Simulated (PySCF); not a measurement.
# AuBr: field gradients at the nuclei

How much do the quadrupole couplings of AuBr depend on the level of theory? Each job file holds the settings and the coordinates that a driver script hands to the program.

Program: PySCF 2.14.0, density-fitted response routines. Level of theory: the levels named in each step. These are calculated values, not measurements.

## 1. The system as given

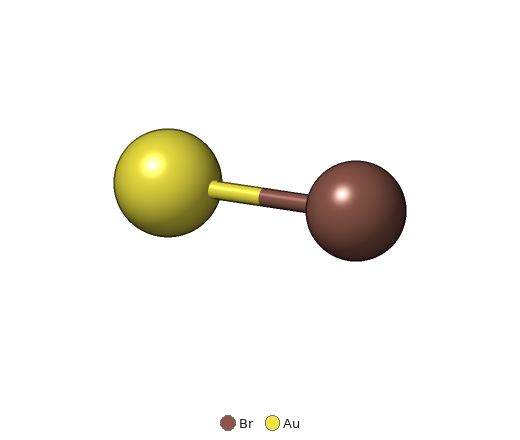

Start, viewed from a chosen angle; bromine brown, gold yellow.

Structure file:

```xyz
2

Br    0.0000    0.0000    0.0000
Au    0.0000    0.0000    2.3454
```

## 2. Geometry, PBE0-D3(BJ)/def2-TZVP

job.txt reads:

```
{"job": {"xc": "PBE0", "basis": "def2-TZVP", "d3": "d3bj", "grid": 2, "kind": "geom"}, "charge": 0, "multiplicity": 1}
Br     0.000000     0.000000     0.000000
Au     0.000000     0.000000     2.345360
```

What it wrote:

```text
step   0  E = -2709.61271081  max force = 0.001273
step   1  E = -2709.61271636  max force = 0.000080
optimisation converged
```

It took 19 s on 2 threads of AMD EPYC (Zen 3), shared host; peak memory 0.35 GiB.

It ended at:

```xyz
2

Br    0.0000    0.0000   -0.0026
Au    0.0000    0.0000    2.3479
```

## 3. Field gradients, PBE0/def2-TZVPP

job.txt reads:

```
{"job": {"kind": "efgt", "xc": "PBE0", "basis": "def2-TZVPP"}, "charge": 0, "multiplicity": 1}
Br     0.000000     0.000000    -0.002567
Au    -0.000000    -0.000000     2.347927
```

What it wrote:

```text
coarse grid: 16272 points
cycle   1  E = -2708.6497437584  dE = -1.488e+01  |g| = 2.179e+00  |ddm| = 8.277e+00
cycle   2  E = -2692.9383740828  dE =  1.571e+01  |g| = 5.867e+00  |ddm| = 1.120e+01
cycle   3  E = -2709.4784931546  dE = -1.654e+01  |g| = 6.856e-01  |ddm| = 1.065e+01
cycle   4  E = -2709.5831144202  dE = -1.046e-01  |g| = 3.879e-01  |ddm| = 1.520e+00
cycle   5  E = -2709.6101845838  dE = -2.707e-02  |g| = 1.039e-01  |ddm| = 3.056e-01
cycle   6  E = -2709.6119670805  dE = -1.782e-03  |g| = 3.678e-02  |ddm| = 8.149e-02
cycle   7  E = -2709.6122339346  dE = -2.669e-04  |g| = 6.124e-03  |ddm| = 3.364e-02
cycle   8  E = -2709.6122395383  dE = -5.604e-06  |g| = 2.414e-03  |ddm| = 1.037e-02
final grid: 44736 points
cycle   9  E = -2709.6122653834  dE =  1.547e-06  |g| = 3.594e-03  |ddm| = 7.152e-03
cycle  10  E = -2709.6122603136  dE =  5.070e-06  |g| = 5.950e-03  |ddm| = 1.190e-02
cycle  11  E = -2709.6122688699  dE = -8.556e-06  |g| = 5.163e-04  |ddm| = 6.827e-03
cycle  12  E = -2709.6122689157  dE = -4.587e-08  |g| = 6.283e-05  |ddm| = 3.795e-04
cycle  13  E = -2709.6122689173  dE = -1.584e-09  |g| = 2.526e-05  |ddm| = 9.045e-05
cycle  14  E = -2709.6122689175  dE = -1.978e-10  |g| = 1.007e-05  |ddm| = 5.671e-05
converged SCF energy = -2709.6122689175

Field-gradient tensors (au): xx yy zz xy xz yz
  0 Br   -3.22101   -3.22101    6.44202   -0.00000    0.00000   -0.00000
```

It took 8.2 s on 2 threads of AMD EPYC (Zen 3), shared host; peak memory 0.42 GiB.

## 4. Field gradients, PBE/def2-TZVPP

job.txt reads:

```
{"job": {"kind": "efgt", "xc": "PBE", "basis": "def2-TZVPP"}, "charge": 0, "multiplicity": 1}
Br     0.000000     0.000000    -0.002567
Au    -0.000000    -0.000000     2.347927
```

What it wrote:

```text
coarse grid: 16272 points
cycle   1  E = -2708.1898005481  dE = -1.428e+01  |g| = 2.512e+00  |ddm| = 8.437e+00
cycle   2  E = -2688.1595889391  dE =  2.003e+01  |g| = 6.142e+00  |ddm| = 1.172e+01
cycle   3  E = -2709.2547883445  dE = -2.110e+01  |g| = 1.003e+00  |ddm| = 1.104e+01
cycle   4  E = -2709.2974760908  dE = -4.269e-02  |g| = 1.021e+00  |ddm| = 2.935e+00
cycle   5  E = -2709.5443871820  dE = -2.469e-01  |g| = 3.264e-01  |ddm| = 9.774e-01
cycle   6  E = -2709.5683374878  dE = -2.395e-02  |g| = 8.452e-02  |ddm| = 3.165e-01
cycle   7  E = -2709.5700032079  dE = -1.666e-03  |g| = 1.952e-02  |ddm| = 1.542e-01
cycle   8  E = -2709.5700724959  dE = -6.929e-05  |g| = 7.672e-03  |ddm| = 4.011e-02
cycle   9  E = -2709.5700942779  dE = -2.178e-05  |g| = 9.900e-04  |ddm| = 1.217e-02
cycle  10  E = -2709.5700944968  dE = -2.189e-07  |g| = 2.630e-04  |ddm| = 1.227e-03
final grid: 44736 points
cycle  11  E = -2709.5701318572  dE =  5.123e-09  |g| = 3.709e-04  |ddm| = 6.093e-04
cycle  12  E = -2709.5701318167  dE =  4.048e-08  |g| = 5.984e-04  |ddm| = 7.975e-04
cycle  13  E = -2709.5701318878  dE = -7.105e-08  |g| = 5.686e-05  |ddm| = 4.992e-04
cycle  14  E = -2709.5701318885  dE = -6.785e-10  |g| = 9.834e-06  |ddm| = 7.089e-05
converged SCF energy = -2709.5701318885

Field-gradient tensors (au): xx yy zz xy xz yz
  0 Br   -3.49352   -3.49352    6.98703    0.00000    0.00000   -0.00000
```

Run time: 15 s. Hardware: 2 threads of AMD EPYC (Zen 3), shared host; peak memory 0.42 GiB.

## 5. Field gradients, B3LYP/def2-TZVPP

job.txt reads:

```
{"job": {"kind": "efgt", "xc": "B3LYP", "basis": "def2-TZVPP"}, "charge": 0, "multiplicity": 1}
Br     0.000000     0.000000    -0.002567
Au    -0.000000    -0.000000     2.347927
```

What it wrote:

```text
coarse grid: 16272 points
cycle   1  E = -2708.9412292283  dE = -1.473e+01  |g| = 2.258e+00  |ddm| = 8.287e+00
cycle   2  E = -2692.0182946634  dE =  1.692e+01  |g| = 5.881e+00  |ddm| = 1.135e+01
cycle   3  E = -2709.8154078937  dE = -1.780e+01  |g| = 7.779e-01  |ddm| = 1.079e+01
cycle   4  E = -2709.9400923884  dE = -1.247e-01  |g| = 4.822e-01  |ddm| = 1.884e+00
cycle   5  E = -2709.9895198585  dE = -4.943e-02  |g| = 1.404e-01  |ddm| = 4.586e-01
cycle   6  E = -2709.9927003645  dE = -3.181e-03  |g| = 4.807e-02  |ddm| = 1.234e-01
cycle   7  E = -2709.9932093193  dE = -5.090e-04  |g| = 7.831e-03  |ddm| = 5.247e-02
cycle   8  E = -2709.9932148721  dE = -5.553e-06  |g| = 3.323e-03  |ddm| = 1.145e-02
cycle   9  E = -2709.9932185248  dE = -3.653e-06  |g| = 3.388e-04  |ddm| = 4.283e-03
final grid: 44736 points
cycle  10  E = -2709.9932604404  dE = -3.197e-08  |g| = 3.442e-04  |ddm| = 9.119e-04
cycle  11  E = -2709.9932604323  dE =  8.039e-09  |g| = 4.326e-04  |ddm| = 5.550e-04
cycle  12  E = -2709.9932604660  dE = -3.362e-08  |g| = 3.390e-05  |ddm| = 2.721e-04
cycle  13  E = -2709.9932604663  dE = -3.033e-10  |g| = 1.445e-05  |ddm| = 6.530e-05
converged SCF energy = -2709.9932604663

Field-gradient tensors (au): xx yy zz xy xz yz
  0 Br   -3.34343   -3.34343    6.68687   -0.00000   -0.00000    0.00000
```

It took 7.5 s on 2 threads of AMD EPYC (Zen 3), shared host; peak memory 0.42 GiB.

## 6. Field gradients, CAM-B3LYP/def2-TZVPP

job.txt reads:

```
{"job": {"kind": "efgt", "xc": "CAM-B3LYP", "basis": "def2-TZVPP"}, "charge": 0, "multiplicity": 1}
Br     0.000000     0.000000    -0.002567
Au    -0.000000    -0.000000     2.347927
```

What it wrote:

```text
coarse grid: 16272 points
cycle   1  E = -2709.2500677218  dE = -1.516e+01  |g| = 1.994e+00  |ddm| = 8.154e+00
cycle   2  E = -2705.7644218184  dE =  3.486e+00  |g| = 4.275e+00  |ddm| = 5.277e+00
cycle   3  E = -2709.9689561921  dE = -4.205e+00  |g| = 2.921e-01  |ddm| = 4.183e+00
cycle   4  E = -2709.9909608715  dE = -2.200e-02  |g| = 8.849e-02  |ddm| = 4.955e-01
cycle   5  E = -2709.9918468796  dE = -8.860e-04  |g| = 3.314e-02  |ddm| = 7.417e-02
cycle   6  E = -2709.9920566221  dE = -2.097e-04  |g| = 8.156e-03  |ddm| = 2.938e-02
cycle   7  E = -2709.9920903659  dE = -3.374e-05  |g| = 4.419e-03  |ddm| = 2.000e-02
cycle   8  E = -2709.9920981887  dE = -7.823e-06  |g| = 1.232e-03  |ddm| = 7.649e-03
final grid: 44736 points
cycle   9  E = -2709.9921424823  dE = -8.222e-07  |g| = 8.983e-04  |ddm| = 3.112e-03
cycle  10  E = -2709.9921426985  dE = -2.162e-07  |g| = 8.657e-04  |ddm| = 1.732e-03
cycle  11  E = -2709.9921428173  dE = -1.188e-07  |g| = 1.477e-04  |ddm| = 7.046e-04
cycle  12  E = -2709.9921428502  dE = -3.286e-08  |g| = 1.361e-04  |ddm| = 6.214e-04
cycle  13  E = -2709.9921428626  dE = -1.239e-08  |g| = 1.771e-05  |ddm| = 5.852e-04
cycle  14  E = -2709.9921428627  dE = -8.913e-11  |g| = 5.042e-06  |ddm| = 4.645e-05
converged SCF energy = -2709.9921428627

Field-gradient tensors (au): xx yy zz xy xz yz
  0 Br   -3.15585   -3.15585    6.31170    0.00000   -0.00000   -0.00000
```

It took 8.8 s on 2 threads of AMD EPYC (Zen 3), shared host; peak memory 0.43 GiB.

## 7. Field gradients, HF/def2-TZVPP

job.txt reads:

```
{"job": {"kind": "efgt", "xc": "HF", "basis": "def2-TZVPP"}, "charge": 0, "multiplicity": 1}
Br     0.000000     0.000000    -0.002567
Au    -0.000000    -0.000000     2.347927
```

What it wrote:

```text
final grid: 44736 points
cycle   1  E = -2706.8607835265  dE = -1.594e+01  |g| = 1.670e+00  |ddm| = 8.287e+00
cycle   2  E = -2707.0119165819  dE = -1.511e-01  |g| = 1.194e+00  |ddm| = 2.119e+00
cycle   3  E = -2707.2417335763  dE = -2.298e-01  |g| = 1.059e-01  |ddm| = 8.608e-01
cycle   4  E = -2707.2442989873  dE = -2.565e-03  |g| = 1.725e-02  |ddm| = 1.282e-01
cycle   5  E = -2707.2444951137  dE = -1.961e-04  |g| = 8.270e-03  |ddm| = 3.807e-02
cycle   6  E = -2707.2445453727  dE = -5.026e-05  |g| = 2.317e-03  |ddm| = 2.158e-02
cycle   7  E = -2707.2445514442  dE = -6.072e-06  |g| = 6.893e-04  |ddm| = 8.165e-03
cycle   8  E = -2707.2445517220  dE = -2.778e-07  |g| = 2.054e-04  |ddm| = 1.298e-03
cycle   9  E = -2707.2445517570  dE = -3.506e-08  |g| = 5.897e-05  |ddm| = 4.751e-04
cycle  10  E = -2707.2445517595  dE = -2.408e-09  |g| = 1.858e-05  |ddm| = 1.402e-04
cycle  11  E = -2707.2445517599  dE = -4.084e-10  |g| = 8.359e-06  |ddm| = 7.586e-05
converged SCF energy = -2707.2445517599

Field-gradient tensors (au): xx yy zz xy xz yz
  0 Br   -2.33578   -2.33578    4.67157    0.00000    0.00000    0.00000
```

Run time: 3 s. Hardware: 2 threads of AMD EPYC (Zen 3), shared host; peak memory 0.43 GiB.

## 8. The levels side by side

Largest principal value Vzz, in atomic units:

```tsv
atom	PBE0/def2-TZVPP	PBE/def2-TZVPP	B3LYP/def2-TZVPP	CAM-B3LYP/def2-TZVPP	HF/def2-TZVPP
Br1	6.4420	6.9870	6.6869	6.3117	4.6716
CPU time	10 s	17 s	9.3 s	11 s	4.1 s
```

Couplings eQVzz/h in MHz (234.9647 × Q in barn × Vzz), with Q = 0.3087 (79Br):

```tsv
nucleus	PBE0/def2-TZVPP	PBE/def2-TZVPP	B3LYP/def2-TZVPP	CAM-B3LYP/def2-TZVPP	HF/def2-TZVPP
79Br (atom 1)	467.263	506.795	485.023	457.810	338.846
```

## 9. Summary of results

| quantity | value |
| --- | --- |
| coupling of 79Br (atom 1), PBE0/def2-TZVPP | 467.263 MHz |

**Reading.** The largest coupling, that of 79Br, runs from 338.846 (HF/def2-TZVPP) to 506.795 MHz (PBE/def2-TZVPP). The gradients are non-relativistic, at the equilibrium geometry and in principal axes; measured couplings hold vibrational averaging and refer to the inertial axes. The def2 sets are stiff near the nuclei, which limits their accuracy. Atoms with effective core potentials have no gradient listed, since their core's share is missing.
